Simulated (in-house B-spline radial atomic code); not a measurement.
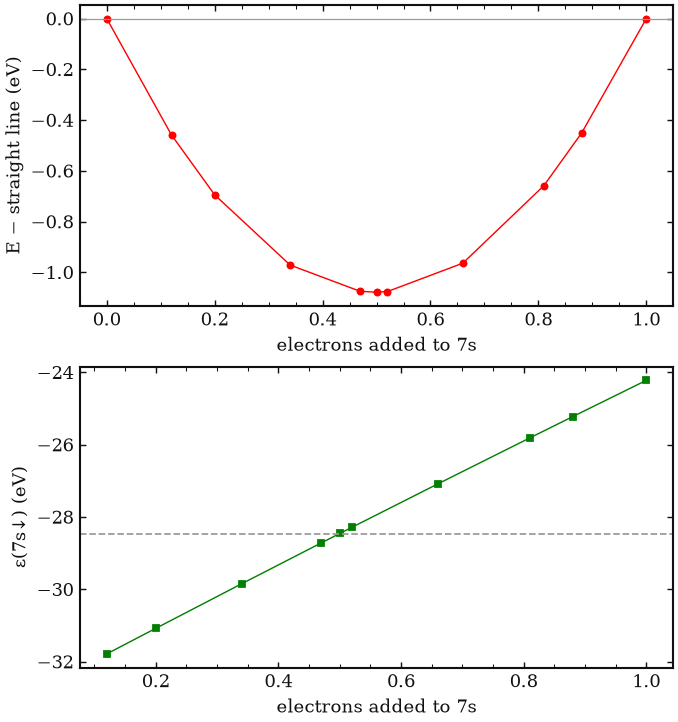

The occupation of the 7s shell is varied from Mt³⁺ ([Rn] 5f14 6d5 7s1 (high spin)) to Mt²⁺ ([Rn] 5f14 6d5 7s2 (high spin)), with spherical fractional occupations. The plot shows the total energy less the straight line between the end points, and the eigenvalue of 7s↓ (the dashed line is minus the energy to take the whole electron out). The values are computed.

Was this Hartree-Fock or a semilocal functional, and how does the plot tell?

Answer. It was a semilocal functional (LDA, GGA or meta-GGA): scalar-relativistic (spin-free one-electron X2C) BLYP, spin-polarised, spherical fractional occupations, Fermi nucleus, basis-set limit, computed with an in-house B-spline radial code. The curve is convex (below the straight line), with the largest deviation among the points computed, −1.08 eV, at 0.5. The end points differ by 28.5 eV, the energy to take the electron out. The eigenvalue, which is the slope of the energy (Janak's theorem), moves from −31.8 eV at 0.12 to −24.2 eV at 1; for a straight line it would stay constant, and a parabola would sag by an eighth of this change, scaled to a whole electron, 1.07 eV. Convexity is the delocalisation error: fractional charges are too low in energy. For an s shell Hartree-Fock would as a rule bend the other way.

Timing: 11 timed runs behind this took 0.2 to 0.21 s of wall time each (median 0.21 s), on one thread (processor not recorded).
